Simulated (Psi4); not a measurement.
# Run report: P₂H₂, property calculation

P₂H₂ (phosphanylidenephosphane), SMILES P=P, computed with PBE/aug-cc-pVTZ, RKS (Psi4 1.11).

The geometry comes from this level: GFN2-xTB.

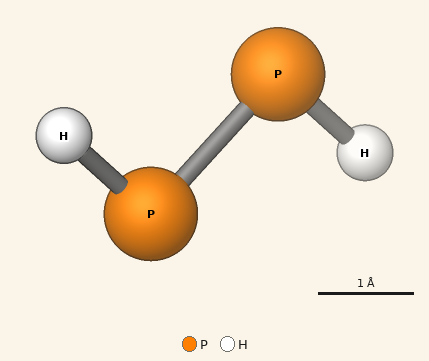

Figure 1. The structure (ball-and-stick view, seen at a tilt).

Input file (job.dat):
```
memory 1.6 GB

molecule m {
  0 1
  P     -0.024370    -1.003630     0.088350
  P      0.024420     1.003540    -0.088260
  H      1.037260    -1.067570     1.003320
  H     -1.037310     1.067660    -1.003410
  symmetry c1
}

set basis aug-cc-pVTZ
set puream true
set scf_type pk
set dft_radial_points 99
set dft_spherical_points 590

e, wfn = energy("pbe", return_wfn=True)
oeprop(wfn, "DIPOLE", "QUADRUPOLE", "MULLIKEN_CHARGES", "LOWDIN_CHARGES", title="PBE")
```

Launched with:
```bash
psi4 job.dat job.out -n 1
```

Output:
```
Psi4 1.11 release

   => Loading Basis Set <=

    Name: AUG-CC-PVTZ
    Role: ORBITAL
    Keyword: BASIS

         ---------------------------------------------------------
                                   SCF
                              RKS Reference
                        1 Threads,   1525 MiB Core
         ---------------------------------------------------------

  ==> Geometry <==

    Molecular point group: c1
    Full point group: C1

    Geometry (in Angstrom), charge = 0, multiplicity = 1:

       Center              X                  Y                   Z               Mass
    ------------   -----------------  -----------------  -----------------  -----------------
         P           -0.024393424367    -1.003587836140     0.088307836140    30.973761998420
         P            0.024396575633     1.003582163860    -0.088302163860    30.973761998420
         H            1.037236575633    -1.067527836140     1.003277836140     1.007825032230
         H           -1.037333424367     1.067702163860    -1.003452163860     1.007825032230

  Running in c1 symmetry.

  Rotational constants: A =      4.46369  B =      0.25685  C =      0.24288 [cm^-1]
  Rotational constants: A = 133818.05404  B =   7700.28263  C =   7281.29556 [MHz]
  Nuclear repulsion =   76.759456495580409

  Charge       = 0
  Multiplicity = 1
  Electrons    = 32
  Nalpha       = 16
  Nbeta        = 16

  ==> Algorithm <==

  SCF Algorithm Type is PK.
  DIIS enabled.
  MOM disabled.
  Fractional occupation disabled.
  Guess Type is SAD.
  Energy threshold   = 1.00e-06
  Density threshold  = 1.00e-06
  Integral threshold = 1.00e-12

  ==> Primary Basis <==

  Basis Set: AUG-CC-PVTZ
    Blend: AUG-CC-PVTZ
    Number of shells: 50
    Number of basis functions: 146
    Number of Cartesian functions: 168
    Spherical Harmonics?: true
    Max angular momentum: 3

  ==> DFT Potential <==

   => LibXC <=

    Version 7.1.2

   => Composite Functional: PBE <=

    PBE GGA Exchange-Correlation Functional

    Deriv               =              1
    GGA                 =           TRUE
    Meta                =          FALSE

    Exchange Hybrid     =          FALSE
    MP2 Hybrid          =          FALSE

   => Exchange Functionals <=

    1.0000     XC_GGA_X_PBE

   => Correlation Functionals <=

    1.0000     XC_GGA_C_PBE

   => LibXC Density Thresholds  <==

    XC_GGA_C_PBE:  1.00E-12
    XC_GGA_X_PBE:  1.00E-15

   => Molecular Quadrature <=

    Radial Scheme          =       TREUTLER
    Pruning Scheme         =           NONE
    Nuclear Scheme         =       TREUTLER

    Blocking Scheme        =         OCTREE
    BS radius alpha        =              1
    Pruning alpha          =              1
    Radial Points          =             99
    Spherical Points       =            590
    Total Points           =         227435
    Total Blocks           =           1713
    Max Points             =            256
    Max Functions          =            146
    Weights Tolerance      =       1.00E-15

  ==> Integral Setup <==

  Using in-core PK algorithm.
   Calculation information:
      Number of atoms:                   4
      Number of AO shells:              50
      Number of primitives:            150
      Number of atomic orbitals:       168
      Number of basis functions:       146

      Integral cutoff                 1.00e-12
      Number of threads:                 1

  Performing in-core PK
  Using 115165092 doubles for integral storage.
  We computed 807360 shell quartets total.
  Whereas there are 813450 unique shell quartets.

  ==> DiskJK: Disk-Based J/K Matrices <==

    J tasked:                  Yes
    K tasked:                   No
    wK tasked:                  No
    Memory [MiB]:             1029
    Schwarz Cutoff:          1E-12

  Cached 12.6% of DFT collocation blocks in 0.110 [GiB].

  Minimum eigenvalue in the overlap matrix is 1.3974004019E-04.
  Reciprocal condition number of the overlap matrix is 1.8514978321E-05.
    Using symmetric orthogonalization.

  ==> Pre-Iterations <==

  SCF Guess: Superposition of Atomic Densities via on-the-fly atomic UHF (no occupation information).

   -------------------------
    Irrep   Nso     Nmo
   -------------------------
     A        146     146
   -------------------------
    Total     146     146
   -------------------------

  ==> Iterations <==

                        Total Energy        Delta E     RMS |[F,P]|

   @RKS iter SAD:  -683.33418965196972   -6.83334e+02   0.00000e+00
   @RKS iter   1:  -683.47471551760509   -1.40526e-01   3.32211e-03 ADIIS/DIIS
   @RKS iter   2:  -683.44477206742397    2.99435e-02   3.34011e-03 ADIIS/DIIS
   @RKS iter   3:  -683.58710453229617   -1.42332e-01   5.26974e-04 ADIIS/DIIS
   @RKS iter   4:  -683.59164783752124   -4.54331e-03   7.21165e-05 DIIS
   @RKS iter   5:  -683.59172667178518   -7.88343e-05   1.46004e-05 DIIS
   @RKS iter   6:  -683.59172634660956    3.25176e-07   1.45376e-05 DIIS
   @RKS iter   7:  -683.59173003728415   -3.69067e-06   2.11169e-06 DIIS
   @RKS iter   8:  -683.59173011571613   -7.84320e-08   2.95489e-07 DIIS
  Energy and wave function converged.

  ==> Post-Iterations <==

   Electrons on quadrature grid:
      Ntotal   =   32.0000002853 ; deviation = 2.853e-07

    Orbital Energies [Eh]
    ---------------------

    Doubly Occupied:

       1A    -76.349031     2A    -76.349018     3A     -6.327524
       4A     -6.327333     5A     -4.546683     6A     -4.546594
       7A     -4.544100     8A     -4.543690     9A     -4.541027
      10A     -4.540493    11A     -0.634538    12A     -0.499460
      13A     -0.328409    14A     -0.325747    15A     -0.256328
      16A     -0.233447

    Virtual:

      17A     -0.137263    18A     -0.029103    19A     -0.016279
      20A      0.000291    21A      0.015222    22A      0.029175
      23A      0.029293    24A      0.042722    25A      0.056083
      26A      0.058017    27A      0.059270    28A      0.063412
      29A      0.081481    30A      0.095705    31A      0.110166
      32A      0.122768    33A      0.133517    34A      0.151618
      35A      0.155870    36A      0.200053    37A      0.202404
      38A      0.217219    39A      0.223288    40A      0.227019
      41A      0.238785    42A      0.250495    43A      0.251382
      44A      0.266682    45A      0.296279    46A      0.322071
      47A      0.326090    48A      0.345917    49A      0.364875
      50A      0.372717    51A      0.376262    52A      0.389416
      53A      0.414174    54A      0.420685    55A      0.456515
      56A      0.469477    57A      0.479313    58A      0.486690
      59A      0.491699    60A      0.506292    61A      0.517675
      62A      0.518566    63A      0.529439    64A      0.574852
      65A      0.576709    66A      0.595946    67A      0.629141
      68A      0.634772    69A      0.663302    70A      0.687635
      71A      0.718826    72A      0.732720    73A      0.763667
      74A      0.773762    75A      0.779965    76A      0.825470
      77A      0.838866    78A      0.877103    79A      0.878713
      80A      0.896399    81A      0.899692    82A      0.928428
      83A      0.930297    84A      0.968407    85A      0.991306
      86A      1.031292    87A      1.067755    88A      1.159122
      89A      1.183252    90A      1.231612    91A      1.263146
      92A      1.288216    93A      1.312155    94A      1.327261
      95A      1.349060    96A      1.369041    97A      1.393203
      98A      1.432002    99A      1.434903   100A      1.447236
     101A      1.480584   102A      1.482629   103A      1.542382
     104A      1.579129   105A      1.579249   106A      1.593594
     107A      1.614093   108A      1.643337   109A      1.697397
     110A      1.728537   111A      1.739338   112A      1.768400
     113A      1.788500   114A      1.848012   115A      1.872927
     116A      1.942564   117A      1.983255   118A      1.991614
     119A      2.084994   120A      2.115787   121A      2.189479
     122A      2.289779   123A      2.384959   124A      2.411938
     125A      2.475965   126A      2.993546   127A      3.072703
     128A      3.248249   129A      3.616486   130A      3.645196
     131A      3.700493   132A      3.711755   133A      3.842518
     134A      3.878999   135A      3.885391   136A      3.988445
     137A      4.016793   138A      4.079262   139A      4.110676
     140A      4.162894   141A      4.198943   142A      4.208841
     143A      4.441461   144A      4.485848   145A      5.750725
     146A      5.816725

    Final Occupation by Irrep:
              A
    DOCC [    16 ]
    NA   [    16 ]
    NB   [    16 ]

  @RKS Final Energy:  -683.59173011571613

   => Energetics <=

    Nuclear Repulsion Energy =             76.7594564955804088
    One-Electron Energy =               -1097.7479418528869246
    Two-Electron Energy =                 384.2295085644989285
    DFT Exchange-Correlation Energy =     -46.8327533229084807
    Empirical Dispersion Energy =           0.0000000000000000
    VV10 Nonlocal Energy =                  0.0000000000000000
    Total Energy =                       -683.5917301157161319

Computation Completed

Properties will be evaluated at   0.000000,   0.000000,   0.000000 [a0]

Properties computed using the SCF density matrix

 Multipole Moments:

 ------------------------------------------------------------------------------------
     Multipole            Electronic (a.u.)      Nuclear  (a.u.)        Total (a.u.)
 ------------------------------------------------------------------------------------

 L = 1.  Multiply by 2.5417464519 to convert [e a0] to [Debye]
 Dipole X            :          0.0001490           -0.0000937            0.0000553
 Dipole Y            :         -0.0001942            0.0001686           -0.0000256
 Dipole Z            :          0.0002190           -0.0001686            0.0000503
 Magnitude           :                                                    0.0000791

 ------------------------------------------------------------------------------------

	total time  =         33 seconds =       0.55 minutes

Properties will be evaluated at   0.000000,   0.000000,   0.000000 [a0]

Properties computed using the PBE density matrix

 Multipole Moments:

 ------------------------------------------------------------------------------------
     Multipole            Electronic (a.u.)      Nuclear  (a.u.)        Total (a.u.)
 ------------------------------------------------------------------------------------

 L = 1.  Multiply by 2.5417464519 to convert [e a0] to [Debye]
 Dipole X            :          0.0001490           -0.0000937            0.0000553
 Dipole Y            :         -0.0001942            0.0001686           -0.0000256
 Dipole Z            :          0.0002190           -0.0001686            0.0000503
 Magnitude           :                                                    0.0000791

 L = 2.  Multiply by 1.3450342976 to convert [e a0^2] to [Debye ang]
 Quadrupole XX       :        -28.1132407            7.7484030          -20.3648377
 Quadrupole XY       :          4.0266150           -5.2864914           -1.2598764
 Quadrupole XZ       :         -6.7349878            7.2025697            0.4675818
 Quadrupole YY       :       -137.2734321          116.0420700          -21.2313621
 Quadrupole YZ       :         16.1195097          -17.1449046           -1.0253949
 Quadrupole ZZ       :        -28.2654553            8.0256677          -20.2397876
 Traceless XX        :         36.4374687          -36.1903106            0.2471581
 Traceless YY        :        -72.7227227           72.1033564           -0.6193663
 Traceless ZZ        :         36.2852540          -35.9130459            0.3722082

 ------------------------------------------------------------------------------------
  Mulliken Charges: (a.u.)
   Center  Symbol    Alpha    Beta     Spin     Total
       1     P     7.51496  7.51496  0.00000 -0.02992
       2     P     7.51492  7.51492  0.00000 -0.02984
       3     H     0.48503  0.48503  0.00000  0.02993
       4     H     0.48508  0.48508  0.00000  0.02983

   Total alpha = 16.00000, Total beta = 16.00000, Total charge =  0.00000

  Lowdin Charges: (a.u.)
   Center  Symbol    Alpha    Beta     Spin     Total
       1     P     7.20268  7.20268  0.00000  0.59464
       2     P     7.20273  7.20273  0.00000  0.59453
       3     H     0.79735  0.79735  0.00000 -0.59471
       4     H     0.79723  0.79723  0.00000 -0.59446

  Total alpha = 16.00000, Total beta = 16.00000, Total charge =  0.00000

    Psi4 run time: 0:00:33.21
```

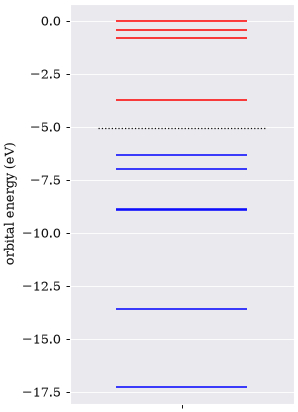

Figure 2. Orbital energies near the frontier; the dotted line parts filled from empty levels, and levels within 0.02 eV of each other stand side by side. Highest filled −6.35 eV, lowest empty −3.74 eV, 2.61 eV apart.

Summary:

| quantity | value |
| --- | --- |
| outcome | converged |
| total energy | −683.591730 hartree |
| basis functions | 146 |
| HOMO | −6.35 eV |
| LUMO | −3.74 eV |
| dipole moment | 0.00 D |
| hardware | 1 thread of Intel Xeon @ 2.50GHz (Skylake/Cascade Lake), 16 GiB of memory available, shared host |
| wall time | 35 s |
| peak memory | 1.4 GiB |
